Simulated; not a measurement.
## Electronic structure of SiNiGe (slab) in real space

```yaml
crystal:
  lattice:
    - [3.92065, 0.00000, 0.00000]
    - [-1.96033, 3.39538, 0.00000]
    - [0.00000, 0.00000, 17.58801]
  atoms:
    - { symbol: Si, position: [0.33333, 0.66667, 0.26086] }
    - { symbol: Ge, position: [0.66667, 0.33333, 0.22743] }
    - { symbol: Ni, position: [0.66667, 0.33333, 0.40357] }
```

A point of a scan over the structure, not its minimum; not relaxed (largest force 1.4 eV/Å); the SCF solution may not be the lowest one; PAW files of the earlier set (soft_1); spin-polarised.

Method: DFT PBE+D3(BJ), scalar-relativistic, plane waves, PAW.

Core electrons are frozen (PAW), and the valence fields are smoothed inside the atomic spheres.

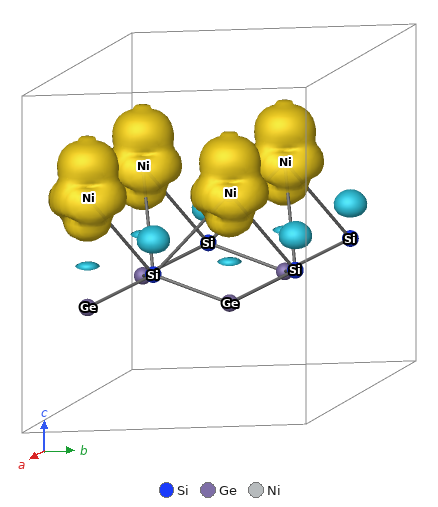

Figure 1. Isosurfaces of the spin density (up minus down) at +0.01 (yellow) and −0.01 e/Å³ (cyan), seen slightly off an axis. Sticks mark near contacts.

> Describe the spin distribution.

The spin density sits on Ni: +0.8 μB in one cell of 3 atoms: a single local moment. The cell of the calculation (3 atoms) carries 0.7 μB of net spin moment.

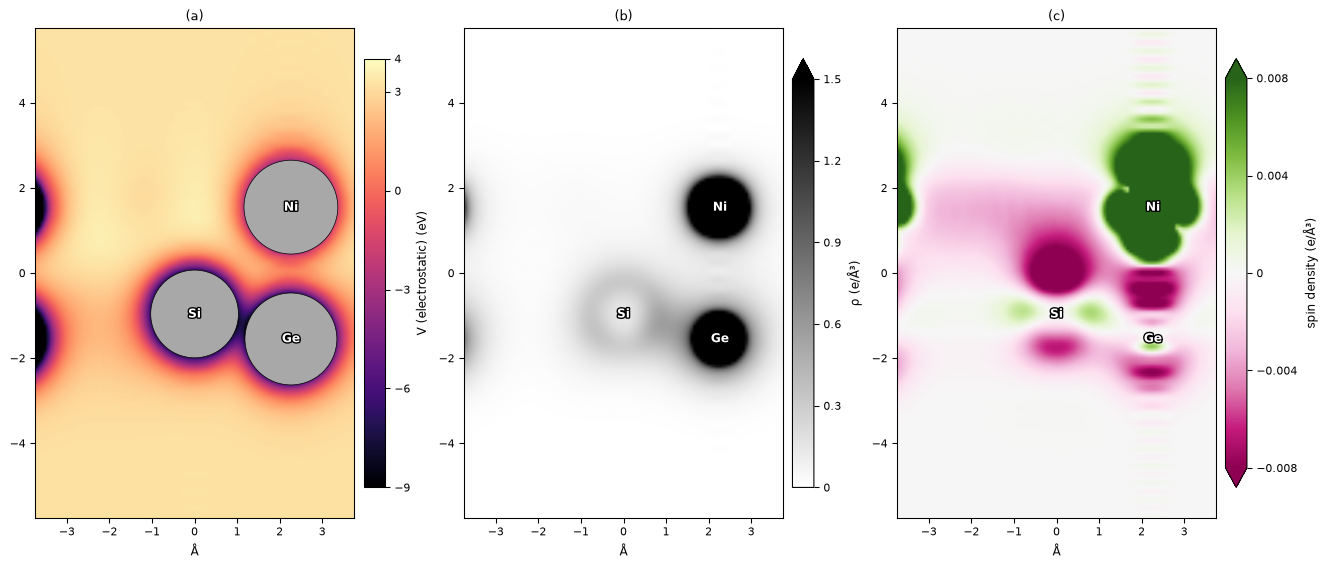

Figure 2. (a) electrostatic potential (local pseudopotential plus Hartree) felt by an electron; (b) valence electron density; (c) spin density on the (110) plane of the calculation cell, a cut from vacuum to vacuum. Grey discs cover the atomic cores in the potential map.

> Describe what can be read from this map.

The section cuts through Si, Ge and Ni sites. Si–Ge (2.34 Å): ρ at the midpoint is about 0.57 e/Å³. Si–Ni (3.38 Å): ρ is about 0.1 e/Å³ halfway. The density dies away to nearly zero in the vacuum.

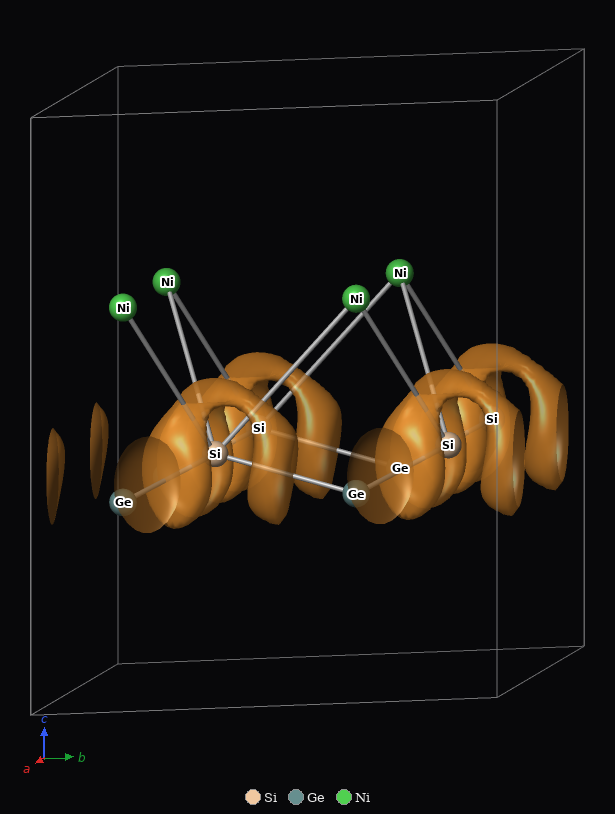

Figure 3. Isosurface of the electron localisation function at 0.75 (orange), seen slightly off an axis. Only the valence region is drawn (cores and ρ < 0.01 e/Å³ removed). Sticks mark near contacts.

> Where are the electrons localised?

The ELF exceeds this value in one region on Si in which the atom's valence shell and bonds are merged, counted in one cell of 3 atoms. Counts are for one cell; the picture repeats the cell along the surface. Profiles from the grid: Si–Ge (2.34 Å): the ELF peaks at about 0.90 between the atoms. Si–Ni (3.38 Å): the ELF peaks at about 0.80 in the valence shell of Si, 1.0 Å from its nucleus, and drops to about 0.15 between the two atoms.

Run time: the PBE+D3(BJ) single point behind this (3 atoms in its input) took 2.2 min (wall time) on one thread of Arm Neoverse V2, with a peak memory of 0.82 GiB. Command: `dft run input.yaml --threads 1 --pin off --max-ram 3072MiB --backend cpu --events-out ev --progress --plain --runs-dir out`. The host was shared, so the time is rough. The program was a development build.
